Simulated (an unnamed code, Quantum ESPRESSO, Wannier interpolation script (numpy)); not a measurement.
# Spin Hall response of free-standing triangular Pt monolayer, spacing 2.904 A

How well does free-standing triangular Pt monolayer, spacing 2.904 A turn a charge current into a spin current?

Method: PBE, plane waves, spinors with spin–orbit coupling; Wannier interpolation on the unnamed code's states.

### 1. Set-up

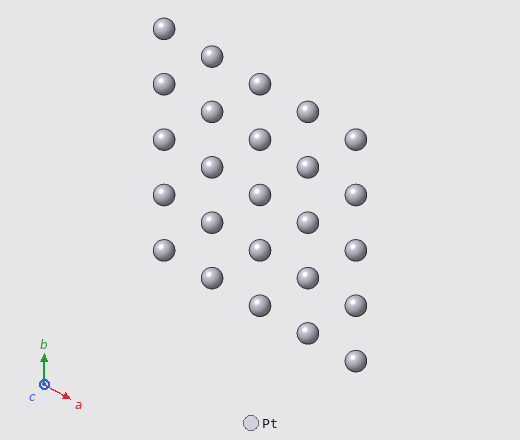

Start, viewed from above; platinum light grey. 4×4×1 cells are drawn. Some periodic images of atoms are drawn too.

The cell holds 1 atom: 1 Pt. Cell: a = 2.904 Å, b = 2.904 Å, c = 14.000 Å, α = 90.0°, β = 90.0°, γ = 120.0°. model lattice. Vacuum lies along c.

 

### 2. Self-consistent run

Without spin–orbit coupling the anomalous Hall conductivity of a collinear magnet vanishes, so the run uses two-component states. It also sets the energy scale for the windows of the Wannier step. With the coupling on, the direction of the moments lowers the symmetry and decides which components may be finite. A path through the zone is solved too, as a test for the model.

Starting order: parallel moments, majority spin along (0.00, 0.00, 1.00).

File input.yaml:

```yaml
crystal:
  lattice:
    - [2.904, 0.0, 0.0]
    - [-1.452, 2.514938, 0.0]
    - [0.0, 0.0, 14.0]
  atoms:
    - { symbol: Pt, position: [0.0, 0.0, 0.5], spin: 0.6, spin_axis: [0.0, 0.0, 1.0] }
kpoints:
  mp_grid: { grid: [8, 8, 1] }
  band_path:
    path:
      - [0.0, 0.0, 0.0]
      - [0.499999983, 2.26e-08, 0.0]
      - [0.333333322, 0.3333333672, 0.0]
      - [0.0, 0.0, 0.0]
    npoints: 15
scf:
  occupations: { method: fermi_dirac, width: 0.05 }
  n_extra_bands: 10
  max_iter: 120
hamiltonian:
  xc: pbe
  pseudopotentials: { kind: nc_fr }
magnetization:
  noncollinear: true
  spin_orbit: true
basis:
  ecutwfc: 910.0
  ecutrho_ratio: 8
output:
  write_bands: true
  eigenvalues: true
checkpoint:
  write: ck
```

Started as:

```
$ dft run input.yaml --threads 2 --pin off --max-ram 6144MiB --backend cpu --events-out ev --progress --plain --runs-dir out
```

Numbers of over 12 decimals in the logs are rounded to 6 here.

Log:

```text
Warning: basis.ecutwfc = 910 eV is below the records' recommended 1142.878222 eV, and the density's cutoff is lower with it unless basis.ecutrho_ratio is high enough to keep the records' density cutoff: compare with a run at a higher cutoff
scf.n_extra_bands = 10 over 18 filled bands (N_el = 18.0): the run solves 28 bands
Engine: dft, aarch64-unknown-linux-gnu
Pseudopotentials: kind: nc_fr
Pseudopotential: Pt, nc_fr, valence charge 18, recommended cutoff 1142.878222 eV (normal), Pt.nc_fr.paw (PseudoDojo's, or run here from an input of PseudoDojo's: the run reads no file of this project's for it)
Functional definition: PBE
  parameter kappa = 0.804
  parameter beta = 0.066725
  exchange = pbe_x(kappa = kappa, mu = beta*pi^2/3)
  correlation = pbe_c(beta = beta)
Crystal: 1 atoms, lattice volume = 102.247 Å³
Basis set: ecut = 910 eV, 6375 PW (Γ)
Bands: 28, of which v1, the nominal top of the filled ones, is band 18 counted from 1 (17 counted from 0)
Symmetry: 12 space group operations + 12 with time reversal
Magnetic group: BNS 191.240 (UNI 1470), of the structure as read, at distance tolerance 4.7e-5 Å
k-points: 10 of 64 (time reversal used)
Projection manifold: j_resolved (fully-relativistic pseudo-atomic orbitals)
Non-local potential: Pt, projectors of the file, l = 0: 2, l = 1: 4, l = 2: 4, l = 3: 4
Initial density: superposition of atomic densities (neutral atoms: chi_scale 0, normalization atom)
Starting moments: Σ|m| = 0.6 μB on 1 of 1 site
Initial wavefunctions: pseudopotential atomic-orbital guess
Functional: x = pbe(κ = 0.804, μ = 0.219515), c = pbe(β = 0.066725)
SCF iter   1: F=—  HF=-3558.480570 eV  |F-HF|=—  |Δ(HF+E_count)|=         —  Δρ=3.83e-2  dr2=1.50e0  dr2_m=9.58e-2  ethr=3.10e-3  |M|=2.18e-1 ∫|m|=2.50e-1 μB  |m|>n=1.3e-1 m-floor=1.3e-1 τ_xc=0.0e0 mc-row=1.3e-1  β_m=0.30  ⟨swp⟩=8.2  Hψ=1722  notcnv=0  defer=6
preconditioner: auto → none  [metal: Δε(μ)=0.108 eV  Ē_g=8.205 eV  σ=0.050 eV  W_gap=0.46  n_scr=8 (ndim 8)  ℏωp=11.6 eV  f_vac=0.703  D(μ)=2.09/eV (n_scr^D=8)  sad-step TF]
SCF iter   2: F=—  HF=-3558.204520 eV  |F-HF|=—  |Δ(HF+E_count)|=   2.76e-1  Δρ=1.98e-2  dr2=3.60e-1  dr2_m=4.91e-2  ethr=3.10e-3  |M|=2.28e-1 ∫|m|=2.54e-1 μB  |m|>n=2.8e-1 m-floor=2.8e-1 τ_xc=8.0e-4 mc-row=2.8e-1 uncertified=54  β_m=0.30  ⟨swp⟩=2.8  Hψ=503  notcnv=0  defer=24
SCF iter   3: F=—  HF=-3558.133011 eV  |F-HF|=—  |Δ(HF+E_count)|=   7.15e-2  Δρ=1.00e-2  dr2=1.18e-2  dr2_m=2.45e-2  ethr=2.00e-3  |M|=2.30e-1 ∫|m|=2.58e-1 μB  |m|>n=3.7e-1 m-floor=3.7e-1 τ_xc=1.4e-3 mc-row=3.7e-1 uncertified=160  β_m=0.30  ⟨swp⟩=2.1  Hψ=384  notcnv=0  defer=27
SCF iter   4: F=—  HF=-3558.136454 eV  |F-HF|=—  |Δ(HF+E_count)|=   3.44e-3  Δρ=7.44e-3  dr2=3.75e-3  dr2_m=1.35e-2  ethr=6.53e-5  |M|=2.21e-1 ∫|m|=2.54e-1 μB  |m|>n=1.6e-1 m-floor=1.8e-1 τ_xc=1.7e-3 mc-row=1.8e-1 uncertified=4756  β_m=0.30  ⟨swp⟩=2.0  Hψ=477  notcnv=0  defer=40
SCF iter   5: F=—  HF=-3558.137876 eV  |F-HF|=—  |Δ(HF+E_count)|=   1.42e-3  Δρ=5.60e-3  dr2=3.48e-4  dr2_m=7.69e-3  ethr=2.09e-5  |M|=2.12e-1 ∫|m|=2.49e-1 μB  |m|>n=3.8e-2 m-floor=5.1e-2 τ_xc=2.0e-3 mc-row=5.1e-2 uncertified=12838  β_m=0.30  ⟨swp⟩=2.2  Hψ=387  notcnv=0  defer=40
SCF iter   6: F=—  HF=-3558.139020 eV  |F-HF|=—  |Δ(HF+E_count)|=   1.14e-3  Δρ=4.27e-3  dr2=3.07e-5  dr2_m=4.49e-3  ethr=1.93e-6  |M|=2.04e-1 ∫|m|=2.45e-1 μB  |m|>n=0.0e0 m-floor=0.0e0 τ_xc=2.1e-3 mc-row=0.0e0 uncertified=43706  β_m=0.30  ⟨swp⟩=2.0  Hψ=419  notcnv=0  defer=40
SCF iter   7: F=—  HF=-3558.139478 eV  |F-HF|=—  |Δ(HF+E_count)|=   4.58e-4  Δρ=3.26e-3  dr2=3.90e-6  dr2_m=2.63e-3  ethr=1.70e-7  |M|=1.97e-1 ∫|m|=2.42e-1 μB  |m|>n=0.0e0 m-floor=0.0e0 τ_xc=2.2e-3 mc-row=0.0e0 uncertified=35962  β_m=0.30  ⟨swp⟩=2.2  Hψ=453  notcnv=0  defer=40
Mixer restart at iter 7: flushing history
spin-set hold released at iteration 7 (site moments contracting): the magnetisation degrees of freedom join the quasi-Newton model from the next iteration; the mixer history was flushed
SCF iter   8: F=—  HF=-3558.139872 eV  |F-HF|=—  |Δ(HF+E_count)|=   3.94e-4  Δρ=2.50e-3  dr2=1.76e-6  dr2_m=1.55e-3  ethr=2.17e-8  |M|=1.92e-1 ∫|m|=2.39e-1 μB  |m|>n=0.0e0 m-floor=0.0e0 τ_xc=2.2e-3 mc-row=0.0e0 uncertified=25034  β_m=0.65  ⟨swp⟩=3.3  Hψ=542  notcnv=0  defer=40
SCF iter   9: F=—  HF=-3558.140521 eV  |F-HF|=—  |Δ(HF+E_count)|=   6.49e-4  Δρ=2.62e-4  dr2=1.00e-6  dr2_m=2.08e-5  ethr=9.75e-9  |M|=1.72e-1 ∫|m|=2.32e-1 μB  |m|>n=0.0e0 m-floor=0.0e0 τ_xc=2.3e-3 mc-row=0.0e0 uncertified=1034  β_m=0.82  ⟨swp⟩=4.2  Hψ=721  notcnv=0  defer=40
SCF iter  10: F=—  HF=-3558.140543 eV  |F-HF|=—  |Δ(HF+E_count)|=   2.24e-5  Δρ=1.53e-4  dr2=7.90e-7  dr2_m=6.51e-6  ethr=5.57e-9  |M|=1.68e-1 ∫|m|=2.28e-1 μB  |m|>n=0.0e0 m-floor=0.0e0 τ_xc=2.3e-3 mc-row=0.0e0  β_m=0.91  ⟨swp⟩=3.1  Hψ=537  notcnv=0  defer=40
SCF iter  11: F=—  HF=-3558.140555 eV  |F-HF|=—  |Δ(HF+E_count)|=   1.22e-5  Δρ=1.04e-4  dr2=1.20e-5  dr2_m=3.11e-6  ethr=4.39e-9  |M|=1.63e-1 ∫|m|=2.24e-1 μB  |m|>n=0.0e0 m-floor=0.0e0 τ_xc=2.2e-3 mc-row=0.0e0 uncertified=6  β_m=0.81  ⟨swp⟩=3.0  Hψ=546  notcnv=0  defer=40
SCF iter  12: F=—  HF=-3558.140555 eV  |F-HF|=—  |Δ(HF+E_count)|=   6.20e-7  Δρ=9.16e-5  dr2=1.68e-6  dr2_m=2.57e-6  ethr=4.39e-9  |M|=1.62e-1 ∫|m|=2.23e-1 μB  |m|>n=0.0e0 m-floor=0.0e0 τ_xc=2.2e-3 mc-row=0.0e0 uncertified=4  β_m=0.90  ⟨swp⟩=3.3  Hψ=554  notcnv=0  defer=40
SCF iter  13: F=—  HF=-3558.140562 eV  |F-HF|=—  |Δ(HF+E_count)|=   7.06e-6  Δρ=6.04e-5  dr2=1.64e-6  dr2_m=1.22e-6  ethr=4.39e-9  |M|=1.57e-1 ∫|m|=2.16e-1 μB  |m|>n=0.0e0 m-floor=0.0e0 τ_xc=2.0e-3 mc-row=0.0e0 uncertified=188  β_m=0.84  ⟨swp⟩=3.6  Hψ=611  notcnv=0  defer=40
SCF iter  14: F=—  HF=-3558.140565 eV  |F-HF|=—  |Δ(HF+E_count)|=   3.10e-6  Δρ=3.02e-5  dr2=3.31e-8  dr2_m=3.13e-7  ethr=5.56e-10  |M|=1.52e-1 ∫|m|=2.09e-1 μB  |m|>n=0.0e0 m-floor=0.0e0 τ_xc=1.9e-3 mc-row=0.0e0 uncertified=70  β_m=0.92  ⟨swp⟩=9.6  Hψ=1645  notcnv=0
SCF iter  15: F=—  HF=-3558.140566 eV  |F-HF|=—  |Δ(HF+E_count)|=   1.23e-6  Δρ=8.20e-6  dr2=3.01e-9  dr2_m=2.00e-8  ethr=1.84e-10  |M|=1.48e-1 ∫|m|=2.04e-1 μB  |m|>n=0.0e0 m-floor=0.0e0 τ_xc=1.9e-3 mc-row=0.0e0  β_m=0.95  ⟨swp⟩=6.7  Hψ=1239  notcnv=0
SCF iter  16: F=—  HF=-3558.140566 eV  |F-HF|=—  |Δ(HF+E_count)|=   7.78e-8  Δρ=1.37e-6  dr2=8.44e-11  dr2_m=5.39e-10  ethr=1.67e-11  |M|=1.47e-1 ∫|m|=2.03e-1 μB  |m|>n=0.0e0 m-floor=0.0e0 τ_xc=1.8e-3 mc-row=0.0e0  β_m=0.98  ⟨swp⟩=5.6  Hψ=1150  notcnv=0
SCF iter  17: F=-3558.140566 eV  HF=-3558.140566 eV  |F-HF|=1.73e-11  |Δ(HF+E_count)|=   2.12e-9  Δρ=2.34e-7  dr2=1.00e-11  dr2_m=1.33e-11  ethr=1.00e-12  |M|=1.47e-1 ∫|m|=2.03e-1 μB  |m|>n=0.0e0 m-floor=0.0e0 τ_xc=1.8e-3 mc-row=0.0e0  ⟨swp⟩=5.2  Hψ=1055  notcnv=0
SCF 1 converged in 17 iterations: F = -3558.140566 eV  dr2 = 1.00e-11
NSCF: frozen V_eff on 46 k-points
SCF converged after 17 iterations
Magnetization: |M| = 0.1473 μB,  M = (-0.0000, -0.0000, +0.1473) μB
Absolute magnetization: 0.2026 μB (∫|m|)
  site 0: m = (-0.0000, -0.0000, +0.1503) μB, |m| = 0.1503 μB  (R = 1.20 Å)
Free energy (F): -3558.140566 eV
Harris-Foulkes:  -3558.140566 eV  (|F-HF|=1.73e-11)
Internal energy: -3558.117135 eV  (E = F + TS)
E sigma→0 (E₀):  -3558.128851 eV
Entropy (-TS):   -0.023431 eV (-23.431 meV/atom)
Fermi energy:    -1.956075 eV
--- Per-component energies (eV) ---
  E_band       = -563.266349
  E_kinetic    = 1013.031271
  E_local      = -9542.271375  (includes V_loc(G=0)·N_el)
  E_nonlocal   = 211.242738
  E_hartree    = 4106.736942
  E_xc         = -645.008324
  E_vxc        = -458.742789  (∫ρ·V_xc dr)
  E_ewald      = 1298.151613
  E_smearing   = -0.023431  (= −TS)
  E_closure    = 0.000000  (closes the sum)
  Σ components = -3558.140566   (vs F -3558.140566, Δ=0.00e0)
--- Band table (eV; the first three rows and the last of 10) ---
  k-point 0: bands = [... 14 lower, -3.6166, -3.5501, -2.1905, -2.0023, -1.7199, -1.5319, 0.2954, 0.3007, ... 6 higher]
  k-point 1: bands = [... 14 lower, -3.5013, -3.4354, -2.5413, -2.3904, -1.9559, -1.7727, 1.1301, 1.1551, ... 6 higher]
  k-point 2: bands = [... 14 lower, -2.9896, -2.9847, -2.6719, -2.6670, -2.0639, -1.9002, 2.7347, 2.7581, ... 6 higher]
  k-point 9: bands = [... 14 lower, -3.1896, -3.0825, -2.2638, -2.2252, 3.1133, 3.1599, 3.9342, 3.9623, ... 6 higher]
```

Elapsed: 43 s, on 2 threads of Arm Neoverse V2, shared host; peak memory 1.1 GiB; 86 s of CPU time.

Numbers from this step:

- Fermi energy: -1.956 eV
- magnetization: 0.1473 μB

Spin moment about the atom, smooth weight 0.5 Å wide by atom:

```
atom  x (μB)  y (μB)  z (μB)   size
 Pt1   0.000   0.000   0.128  0.128
```

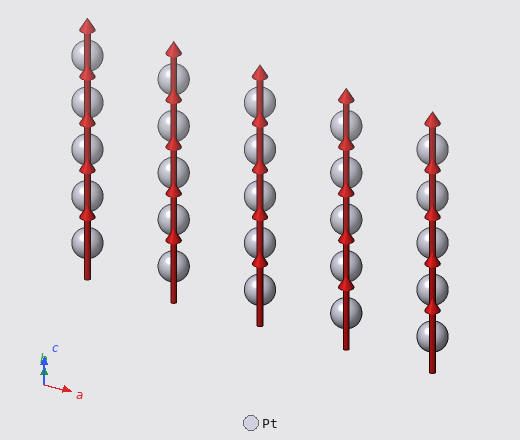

Spin moment about the atom, smooth weight 0.5 Å wide as arrows, the longest 0.128 μB. 4×4×1 cells are drawn. Some periodic images of atoms are drawn too.

The largest moment falls to 0.13 μB, under the 0.15 μB that was set as the limit, so the next steps treat the state as non-magnetic and average over time reversal.

The cutoff lies under the one recommended for these potentials, to save time; total energies need not be converged at it.

### 3. Overlaps and projections

Hall sums need up to millions of k-points, far too many to solve directly. Wannier functions carry the Hamiltonian from a coarse mesh to any point. States in the frozen window are kept exactly on the mesh, and the wide outer window gives the s and p orbitals states to project on.

Trial orbitals: Pt 6s, Pt 6p and Pt 5d (18 spinor functions). The windows are counted from the Fermi energy of the run before: outer to 38.0 eV above it, frozen to 3.0 eV.

input.yaml, the sections that differ from step 2:

```yaml
kpoints:
  mp_grid: { grid: [8, 8, 1] }
checkpoint:
  read: ck
  post_process_only: true
output:
  wannier:
    kmesh: [5, 5, 1]
    projections:
      - { species: Pt, l: s, shell: 6 }
      - { species: Pt, l: p, shell: 6 }
      - { species: Pt, l: d, shell: 5 }
    seedname: w
    disentanglement: { window: [-7.86, 36.04], frozen_window: [-7.86, 1.04] }
# crystal, scf, hamiltonian, magnetization, basis: as in step 2
```

Log:

```text
[...]
Pt: the file doesn't list 6p, so it is added from the neutral free atom
[...]
Crystal: 1 atoms, lattice volume = 102.247 Å³
Basis set: ecut = 910 eV, 6375 PW (Γ)
Bands: 28, of which v1, the nominal top of the filled ones, is band 18 counted from 1 (17 counted from 0)
Symmetry: 12 space group operations + 12 with time reversal
[...]
k-points: 10 of 64 (time reversal used)
Projection manifold: j_resolved (fully-relativistic pseudo-atomic orbitals)
[...]
Stability of the state it starts from, as read at its close in the noncollinear treatment: not read negative (Ritz values of 1 − χ₀K, real part plus size of imaginary part, from 0.096 to 0.12, by its mixing steps under the symmetry group of the SCF that read it)
Starting moments: Σ|m| = 0.6 μB on 1 of 1 site; this step starts from the density that it was given
[...]
NSCF: frozen V_eff on 10 k-points
SCF 1: post-processed at a frozen density
[...]
the Wannier pass solved 7 of the 25 points of its mesh, and has the states at the others by symmetry: states obtained by the crystal's operations at points that were solved too leave a residual of 3.41e-13 eV (read by the count's bands and the next), within 1.11e-5 eV
[...]
post-processed at a frozen density (a non-self-consistent diagonalisation pass)
Frozen density: held to its close (this run's Kohn–Sham map moves it by 0.995 times the closing residual that it is held to, a close tighter than 2.5e-8 e/Å³ being held as that figure; up to 4 times is held)
Magnetization: |M| = 0.1473 μB,  M = (-0.0000, -0.0000, +0.1473) μB
Absolute magnetization: 0.2026 μB (∫|m|)
  site 0: m = (-0.0000, -0.0000, +0.1503) μB, |m| = 0.1503 μB  (R = 1.20 Å)
Free energy (F): -3558.140566 eV
[...]
Internal energy: -3558.117135 eV  (E = F + TS)
E sigma→0 (E₀):  -3558.128851 eV
Entropy (-TS):   -0.023431 eV (-23.431 meV/atom)
Fermi energy:    -1.956075 eV
[...]
--- Band table (eV; the first three rows and the last of 10) ---
  k-point 0: bands = [... 14 lower, -3.6166, -3.5501, -2.1905, -2.0023, -1.7199, -1.5319, 0.2954, 0.3007, ... 6 higher]
  k-point 1: bands = [... 14 lower, -3.5013, -3.4354, -2.5413, -2.3904, -1.9559, -1.7727, 1.1301, 1.1551, ... 6 higher]
  k-point 2: bands = [... 14 lower, -2.9896, -2.9847, -2.6719, -2.6670, -2.0639, -1.9002, 2.7347, 2.7581, ... 6 higher]
  k-point 9: bands = [... 14 lower, -3.1896, -3.0825, -2.2638, -2.2252, 3.1133, 3.1599, 3.9342, 3.9623, ... 6 higher]
```

The job ended after 2.9 min (2 threads; peak memory 1.7 GiB).

The run wrote the overlaps, projections and energies for the next step.

### 4. Interpolation on dense meshes

Now the model is summed over the zone. Several meshes show the convergence; the finer ones use the symmetry of the state to skip equivalent points.

A script picks the subspace from the projections, lowers the spread by a short descent, and takes spin and orbital operators from the orthonormalised projections. Pairs of states closer than 0.02 eV are damped in the spin and orbital sums (the key broadening serves the optics alone). Meshes are rounded to multiples of the Wannier mesh, and the results are averaged over the point group, which imposes its zeros and equalities. The tops of the windows are set anew from the energies on the Wannier mesh. The key l_leaves_out drops the listed p shells from the orbital operator. The cell holds 14.0 Å along the normal, vacuum included. Logs give S/cm of that cell; tables and results give the sheet's conductance, and components with a current or field along the normal have no meaning. The axis is that of the majority spin, which the programs print as a positive magnetization.

File berry.in:

```
seed = w
model = projections
fermi_energy = -1.95608
temperature = 100
threads = 2
electrons = 10
meshes = 65 65 1  140 140 1  210 210 1
reduce_mesh = true
outer_window = -7.86 34.92
frozen_window = -7.86 1.04
subspace_iterations = 15
spread_steps = 150
start = atomic
l_leaves_out = 2  # p shells of the metals
broadening = 0.2
bands_file = bands.tsv
path = 0 0 0  0.49999998 2.26e-08 0  0.33333332 0.33333337 0  0 0 0
check_window = 1.5
```

Started as:

```
$ python berry.py berry.in
```

Log:

```text
Wannier interpolation of Berry-phase quantities

 bands 128, functions 18, k-points 25 (5 5 1), neighbours 8
 states in the outer window: 98 to 118; frozen: 10 to 14
 subspace: Omega_I = 14.8786 A^2 after 15 iterations; least singular value of the projections 8.94e-02; spread descent 12 steps; share on the trial orbitals 0.9305
 total spread 24.7334 A^2
   n      centre (A)                     spread (A^2)
   1    0.0000    0.0000    7.0000     1.7995
   2    0.0000    0.0000    7.0000     1.8034
   3    0.0000    0.0000    7.0000     2.1857
   4    0.0000    0.0000    7.0000     2.1909
   5    0.0000    0.0000    7.0000     2.0114
   6    0.0000    0.0000    7.0000     2.0163
[...]
sums are averaged over 48 operations of the point group (24 with time reversal)
 Fermi level of the model for 10 electrons at 100 K: -1.9675 eV (-11 meV from the typed one)

 bands on the path within 1.5 eV of the Fermi level: miss against the run's own, r.m.s. 13.9 meV, largest 92 meV (490 levels)
 model ready after 3 s

 anomalous Hall conductivity at the Fermi level (S/cm)
   mesh            T = 0: yz          zx          xy    |  T: yz          zx          xy       seconds   points summed
   65   65    1          0.0         0.0         0.0  |         0.0         0.0         0.0       1.1      4225
  140  140    1          0.0         0.0         0.0  |         0.0         0.0         0.0       0.5      2000
  210  210    1          0.0         0.0         0.0  |         0.0         0.0         0.0       1.1      4225
 mesh 65 65 1: spin Hall z:xy x:yz y:zx     756.5      -3.8       5.0; orbital     962.6    -243.9    -174.3; Nernst   0.000   0.000   0.000
 mesh 140 140 1: spin Hall z:xy x:yz y:zx     758.0      -4.2       4.9; orbital     962.7    -244.0    -173.6; Nernst   0.000   0.000   0.000
 mesh 210 210 1: spin Hall z:xy x:yz y:zx     757.0      -4.4       5.0; orbital     961.0    -244.1    -173.7; Nernst   0.000   0.000   0.000
 largest part removed by the averaging on the shifted mesh 65 65 1 (noise of model and mesh): ahc 292, shc 1, ohc 3

 at the Fermi level, T = 100 K: states below 10.000, density of states 2.501 /eV a cell
[...]
plasma energies xx yy zz (eV):    2.796    2.796    0.000
[...]
spin Hall conductivity ((hbar/e) S/cm); rows current, columns field
   x         0.0        0.0        0.0
             0.0        0.0       -4.4
             0.0       -5.0        0.0
   y         0.0        0.0        4.4
             0.0        0.0        0.0
             5.0        0.0        0.0
   z         0.0      757.0        0.0
          -757.0        0.0        0.0
             0.0        0.0        0.0
 orbital (atom-centred) Hall conductivity ((hbar/e) S/cm); rows current, columns field
   x         0.0        0.0        0.0
             0.0        0.0     -244.1
             0.0      173.7        0.0
   y         0.0        0.0      244.1
             0.0        0.0        0.0
          -173.7        0.0        0.0
   z         0.0      961.0        0.0
          -961.0        0.0        0.0
             0.0        0.0        0.0
[...]
done after 5 s
```

Elapsed: 5.6 s, on 2 threads; peak memory 0.29 GiB.

The model follows the run's bands within 1.5 eV of the Fermi energy to 14 meV r.m.s. and 92 meV at worst, inside the 50 and 400 meV that were set as limits.

Wannier model against the run's bands. The electronic bands at the labelled points (eV, zero at the Fermi level of the self-consistent run; # counts the bands kept):

```
point     #7     #8     #9    #10   #11   #12   #13   #14
    Γ  -1.66  -1.59  -0.23  -0.05  0.24  0.42  2.25  2.26
    M  -0.22  -0.13   0.70   0.75  2.76  2.76  5.53  5.58
    K  -1.44  -1.29  -0.32  -0.28  5.22  5.27  8.41  8.43
    Γ  -1.66  -1.59  -0.23  -0.05  0.24  0.42  2.25  2.26
```

The same for DFT:

```
point     #7     #8     #9    #10   #11   #12   #13   #14
    Γ  -1.66  -1.59  -0.23  -0.05  0.24  0.42  2.25  2.26
    M  -0.22  -0.13   0.71   0.76  2.47  2.48  5.23  5.28
    K  -1.45  -1.29  -0.32  -0.28  5.13  5.18  7.14  7.17
    Γ  -1.66  -1.59  -0.23  -0.05  0.24  0.42  2.25  2.26
```

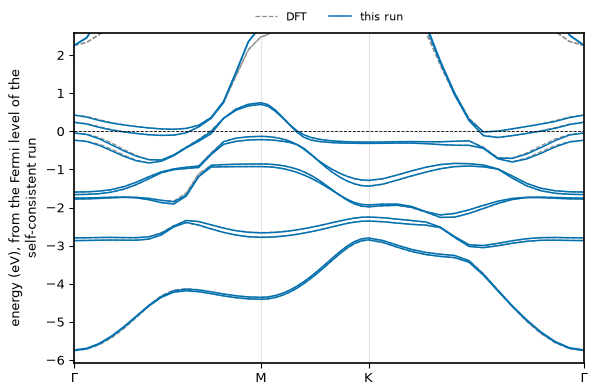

Electronic bands along the path; dashed: DFT.

On the meshes from coarse to fine the spin Hall component z:xy at 100 K reads 2.734, 2.739 and 2.736 (hbar/e) e²/h. The last step changes it by under 1 %, so at the Fermi energy the sum has settled for this model.

T = 100 K, mesh [210, 210, 1]. Spin Hall conductivity, z:xy against shift of the Fermi energy, zero at the neutral filling:

```
shift of the Fermi energy (eV)  spin Hall conductivity, z:xy ((hbar/e) e²/h)
                          -1.4                                        -0.166
                          -1.2                                         0.182
                          -1.0                                         0.515
                          -0.8                                          1.45
                          -0.6                                          2.05
                          -0.4                                          3.21
                          -0.2                                          3.74
                           0.0                                          2.74
                           0.2                                          1.98
                           0.4                                          1.89
                           0.6                                          1.69
                           0.8                                          1.30
                           1.0                                         0.962
                           1.2                                         0.743
                           1.4                                         0.591
```

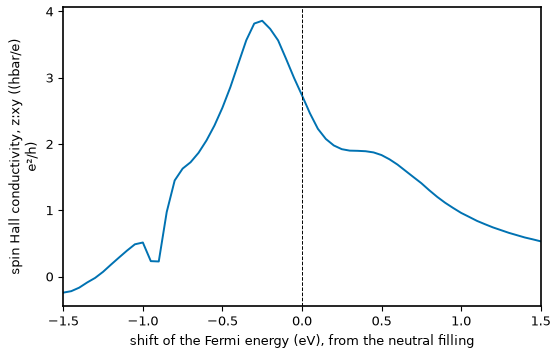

Spin Hall conductivity, z:xy against shift of the Fermi energy.

(Continued in part 2 of 2.)

[Logs and program files are shortened in this print: banners, set-up blocks, solver, clock and traceback lines can be left out without a mark of their own.]

[Logs are printed without paths, hosts, clocks, repeated set-up lines and the standing remarks that a program may print on its own settings, such as how far it seeks lower states.]

[Hosts, paths, dates, database ids (printed as entryN), source tags and the programs' standing remarks are cut or masked in the printed files.]

[Where a cell is said to come from a database of computed structures, the database is the Materials Project.]

[Lattice constants of own cells that a recipe calls measured were typed without a cited source.]

[This study's Quantum ESPRESSO runs used version 7.5.]
